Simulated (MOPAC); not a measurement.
CH6AsNOSi: property calculation

The run: property calculation of CH6AsNOSi. Method and program: PM6-D3H4X, closed shell, dispersion D3H4X, COSMO solvent water (MOPAC 23.2.5).

The geometry was optimised with PM6-D3H4X.

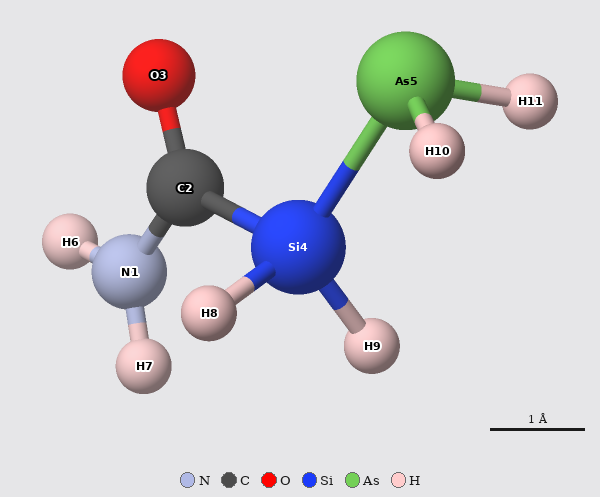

Fig. 1: The input geometry (ball-and-stick view, seen at a tilt; atoms are numbered from 1 in the order of the input).

**Input (calc.mop)**
```
SUPER 1SCF DISP BONDS SINGLET EPS=78.4 PM6-D3H4X AUX(PRECISION=6) THREADS=1
CH6AsNOSi, PM6-D3H4X

N 0.000000 1 0.000000 1 0.000000 1
C 1.376804 1 0.000000 1 0.000000 1
O 1.920123 1 1.129929 1 0.000000 1
Si 2.377027 1 -1.718950 1 0.017840 1
As 4.646816 1 -1.367383 1 -0.400015 1
H -0.517029 1 0.885574 1 0.004250 1
H -0.552680 1 -0.863244 1 0.002798 1
H 2.050620 1 -2.238049 1 1.385117 1
H 1.592114 1 -2.544818 1 -0.952530 1
H 5.090520 1 -2.694999 1 0.203751 1
H 4.652880 1 -1.816805 1 -1.853492 1
```

Run as:
```bash
mopac calc.mop
```

**The program's output**
```
MOPAC v23.2.5
PM6-D3H4X CALCULATION RESULTS

 *  PM6-D3H4   - CORRECT DISPERSION AND HYDROGEN BOND TERMS USING THE D3H4 METHOD
 *  SINGLET    - SPIN STATE DEFINED AS A SINGLET
 *  EPS=78.4   - USE COSMO IMPLICIT SOLVATION MODEL
 *  1SCF       - DO 1 SCF AND THEN STOP
 *  THREADS=1  - MULTI-THREADING NOT USED
 *  AUX        - OUTPUT AUXILIARY INFORMATION
 *  DISP       - PRINT DISPERSION AND HYDROGEN BOND ENERGIES
 *  BONDS      - FINAL BOND-ORDER MATRIX TO BE PRINTED
 *  SUPER      - PRINT SUPERDELOCALIZABILITIES
SUPER 1SCF DISP BONDS SINGLET EPS=78.4 PM6-D3H4X AUX(PRECISION=6) THREADS=1
 CH6AsNOSi, PM6-D3H4X

   ATOM   CHEMICAL          X               Y               Z
  NUMBER   SYMBOL      (ANGSTROMS)     (ANGSTROMS)     (ANGSTROMS)

     1       N          0.00000000  *   0.00000000  *   0.00000000  *
     2       C          1.37680400  *   0.00000000  *   0.00000000  *
     3       O          1.92012300  *   1.12992900  *   0.00000000  *
     4      Si          2.37702700  *  -1.71895000  *   0.01784000  *
     5      As          4.64681600  *  -1.36738300  *  -0.40001500  *
     6       H         -0.51702900  *   0.88557400  *   0.00425000  *
     7       H         -0.55268000  *  -0.86324400  *   0.00279800  *
     8       H          2.05062000  *  -2.23804900  *   1.38511700  *
     9       H          1.59211400  *  -2.54481800  *  -0.95253000  *
    10       H          5.09052000  *  -2.69499900  *   0.20375100  *
    11       H          4.65288000  *  -1.81680500  *  -1.85349200  *

          CARTESIAN COORDINATES

    NO.       ATOM           X           Y           Z

     1         N          0.0000      0.0000      0.0000
     2         C          1.3768      0.0000      0.0000
     3         O          1.9201      1.1299      0.0000
     4        Si          2.3770     -1.7189      0.0178
     5        As          4.6468     -1.3674     -0.4000
     6         H         -0.5170      0.8856      0.0042
     7         H         -0.5527     -0.8632      0.0028
     8         H          2.0506     -2.2380      1.3851
     9         H          1.5921     -2.5448     -0.9525
    10         H          5.0905     -2.6950      0.2038
    11         H          4.6529     -1.8168     -1.8535

           Empirical Formula: C H6 N O Si As  =    11 atoms

      MOLECULAR POINT GROUP   :   C1

 SINGLET STATE CALCULATION

      RHF CALCULATION, NO. OF DOUBLY OCCUPIED LEVELS = 15

 -------------------------------------------------------------------------------
 SUPER 1SCF DISP BONDS SINGLET EPS=78.4 PM6-D3H4X AUX(PRECISION=6) THREADS=1
 CH6AsNOSi, PM6-D3H4X

     1SCF WAS SPECIFIED, SO BFGS WAS NOT USED
     SCF FIELD WAS ACHIEVED

                              PM6-D3H4X CALCULATION

          FINAL HEAT OF FORMATION =        -54.10733 KCAL/MOL =    -226.38506 KJ/MOL

          TOTAL ENERGY            =     -20173.79347 KCAL/MOL = ELECTRONIC ENERGY + CORE-CORE REPULSION + SOLVATION ENERGY
          ENERGY OF ATOMS         =      20118.10996 KCAL/MOL
                              SUM =        -55.68351 KCAL/MOL
          DISPERSION ENERGY       =         -0.81104 KCAL/MOL
          H - H CORRECTION ENERGY =          2.38714 KCAL/MOL
          MM CORR. FOR -CO-NH-    =          0.00008 KCAL/MOL
                              SUM =        -54.10733 KCAL/MOL = FINAL HEAT OF FORMATION

          VAN DER WAALS AREA      =        144.66 SQUARE ANGSTROMS

          TOTAL ENERGY            =       -874.81848 EV
          ELECTRONIC ENERGY       =       -740.48353 EV
          CORE-CORE REPULSION     =       -134.33495 EV

          DIELECTRIC ENERGY       =         -0.98448 EV
          COSMO AREA              =        144.66 SQUARE ANGSTROMS
          COSMO VOLUME            =        137.14 CUBIC ANGSTROMS

          IONIZATION POTENTIAL    =          9.289705 EV
          HOMO LUMO ENERGIES (EV) =         -9.290 -0.236
          NO. OF FILLED LEVELS    =         15
          MOLECULAR WEIGHT        =        151.0716         POINT GROUP:  C1

          MOLECULAR DIMENSIONS (Angstroms)

            Atom       Atom       Distance
            H    10    H     6     6.65619
            H    11    H     8     3.73444
            H     9    O     3     3.36100

          SCF CALCULATIONS        =          2

          WALL-CLOCK TIME         =      0.027 SECONDS
          COMPUTATION TIME        =      0.026 SECONDS

   ATOM   CHEMICAL          X               Y               Z
  NUMBER   SYMBOL      (ANGSTROMS)     (ANGSTROMS)     (ANGSTROMS)

     1       N          0.00000000  *   0.00000000  *   0.00000000  *
     2       C          1.37680400  *   0.00000000  *   0.00000000  *
     3       O          1.92012300  *   1.12992900  *   0.00000000  *
     4      Si          2.37702700  *  -1.71895000  *   0.01784000  *
     5      As          4.64681600  *  -1.36738300  *  -0.40001500  *
     6       H         -0.51702900  *   0.88557400  *   0.00425000  *
     7       H         -0.55268000  *  -0.86324400  *   0.00279800  *
     8       H          2.05062000  *  -2.23804900  *   1.38511700  *
     9       H          1.59211400  *  -2.54481800  *  -0.95253000  *
    10       H          5.09052000  *  -2.69499900  *   0.20375100  *
    11       H          4.65288000  *  -1.81680500  *  -1.85349200  *

                             CARTESIAN COORDINATES

   1    N        0.000000000     0.000000000     0.000000000
   2    C        1.376804000     0.000000000     0.000000000
   3    O        1.920123000     1.129929000     0.000000000
   4   Si        2.377027000    -1.718950000     0.017840000
   5   As        4.646816000    -1.367383000    -0.400015000
   6    H       -0.517029000     0.885574000     0.004250000
   7    H       -0.552680000    -0.863244000     0.002798000
   8    H        2.050620000    -2.238049000     1.385117000
   9    H        1.592114000    -2.544818000    -0.952530000
  10    H        5.090520000    -2.694999000     0.203751000
  11    H        4.652880000    -1.816805000    -1.853492000

           Empirical Formula: C H6 N O Si As  =    11 atoms

      MOLECULAR POINT GROUP   :   C1

                  EIGENVALUES
 -32.35819 -29.56932 -21.94175 -19.27058 -17.90768 -16.78103 -16.01761 -14.96630
 -13.40787 -12.96437 -11.56218 -11.05338 -10.53124 -10.12941  -9.28971  -0.23595
   0.10504   0.29238   0.84306   1.40208   1.46569   2.01815   2.57404   3.02937
   3.59415   3.69978   4.03106   4.38460   4.39830   5.98716   6.83046  54.26528
  54.31251  54.45011  54.49089  54.53686

           SUPERDELOCALIZABILITIES

 Mulliken electronegativity:        4.762826
 Parr & Pople absolute hardness:    4.526879
 Schuurmann MO shift alpha:        -4.762826

 Ehomo:                            -9.289705
 Elumo:                            -0.235947

  a   n        Dn(r)        De(r)   q(r) - Z(r)

  N   1    -0.280186    -0.529597    -5.521558
  C   2    -0.607173    -0.314375    -3.670470
  O   3    -0.165362    -0.709431    -6.756860
 Si   4    -2.296017    -0.488785    -3.866378
 As   5    -1.933938    -0.769877    -5.305714

 Total:    -5.282677    -2.812066

  a   n        piS(r)

  N   1    -0.154098
  C   2    -0.191314
  O   3    -0.114847
 Si   4    -0.321927
 As   5    -0.247813

 Total:    -1.029999

  a   n       homo-1         homo         lumo       lumo+1

  N   1     9.838328     0.406520     0.118399     2.569674
  C   2    18.661032     0.372479    10.084081     5.103397
  O   3    49.760188     0.030035     0.434624     1.562856
 Si   4    12.280772    27.137374    85.574212    57.788189
 As   5     6.164498    66.041794    23.888905    52.358531

              NET ATOMIC CHARGES AND DIPOLE CONTRIBUTIONS

  ATOM NO.   TYPE          CHARGE      No. of ELECS.   s-Pop       p-Pop       d-Pop
    1          N          -0.521555        5.5216     1.48879     4.03277
    2          C           0.329530        3.6705     1.20701     2.46346
    3          O          -0.756868        6.7569     1.85588     4.90099
    4         Si           0.133629        3.8664     1.28574     2.12518     0.45545
    5         As           0.141017        4.8590     1.70480     3.14547     0.00871
    6          H           0.279537        0.7205     0.72046
    7          H           0.301051        0.6989     0.69895
    8          H           0.002368        0.9976     0.99763
    9          H           0.014768        0.9852     0.98523
   10          H           0.045977        0.9540     0.95402
   11          H           0.030545        0.9695     0.96945
 DIPOLE           X         Y         Z       TOTAL
 POINT-CHG.     0.322    -7.264    -0.528     7.290
 HYBRID        -1.491     0.548    -0.282     1.613
 SUM           -1.169    -6.716    -0.810     6.865

          ATOMIC ORBITAL ELECTRON POPULATIONS

     Atom    s        px        py        pz      x^2-y^2     xz        z^2       yz        xy
    1  N   1.48879   1.15859   1.21781   1.65637
    2  C   1.20701   0.81668   0.97241   0.67437
    3  O   1.85588   1.78882   1.45110   1.66107
    4 Si   1.28574   0.80977   0.54557   0.76984   0.05733   0.07880   0.10357   0.10103   0.11473
    5 As   1.70480   0.94951   1.17653   1.01943   0.00254   0.00013   0.00255   0.00240   0.00109
    6  H   0.72046
    7  H   0.69895
    8  H   0.99763
    9  H   0.98523
   10  H   0.95402
   11  H   0.96945

          BONDING CONTRIBUTION OF EACH M.O.

  1.4756  1.2900  1.3326  1.6078  1.6465  1.5666  1.2914  1.3723  1.3322  1.9201
  1.7873  1.6769  0.7794  1.0559  1.2848 -0.7510 -1.3093 -1.3097 -0.6304 -0.7224
 -0.5670 -0.5906 -1.3742 -1.6152 -1.8918 -1.8879 -1.6065 -1.6183 -1.8313 -1.8608
 -1.8334 -0.0002 -0.0043 -0.0013 -0.0041 -0.0099

            (VALENCIES)   BOND ORDERS

     1  N     (3.258)     2  C 1.301     6  H 0.882     7  H 0.876     3  O 0.172     4 Si 0.018

     2  C     (3.634)     3  O 1.487     1  N 1.301     4 Si 0.788     5 As 0.014     6  H 0.013

     3  O     (1.734)     2  C 1.487     1  N 0.172     4 Si 0.040     7  H 0.018

     4 Si     (3.920)     5 As 1.071     9  H 0.963     8  H 0.962     2  C 0.788     3  O 0.040    10  H 0.036
                         11  H 0.026     1  N 0.018     6  H 0.012

     5 As     (3.046)     4 Si 1.071    11  H 0.967    10  H 0.955     9  H 0.017     8  H 0.014     2  C 0.014

     6  H     (0.922)     1  N 0.882     2  C 0.013     4 Si 0.012

     7  H     (0.909)     1  N 0.876     3  O 0.018

     8  H     (1.000)     4 Si 0.962     5 As 0.014

     9  H     (1.000)     4 Si 0.963     5 As 0.017

    10  H     (0.998)     5 As 0.955     4 Si 0.036

    11  H     (0.999)     5 As 0.967     4 Si 0.026

 *                    *
 * JOB ENDED NORMALLY *
 *                    *

 TOTAL JOB TIME:             0.04 SECONDS

 == MOPAC DONE ==
```

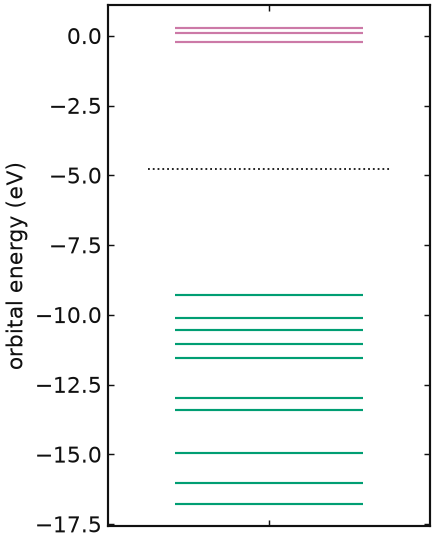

Fig. 2: Orbital energies near the frontier; the dotted line parts filled from empty levels, and levels within 0.02 eV of each other stand side by side. Highest filled −9.29 eV, lowest empty −0.24 eV, 9.05 eV apart.

**Key numbers**

```csv
quantity,value
outcome,converged
total energy,−32.148986 hartree
dispersion energy,−0.001292 hartree
heat of formation,−54.11 kcal/mol
basis functions,36
HOMO,−9.29 eV
LUMO,−0.24 eV
dipole moment,6.87 D
hardware,"1 thread of Arm Neoverse N1, 16 GiB of memory available, shared host"
peak memory,0.12 GiB
```

MOPAC's energies along a path are heats of formation.
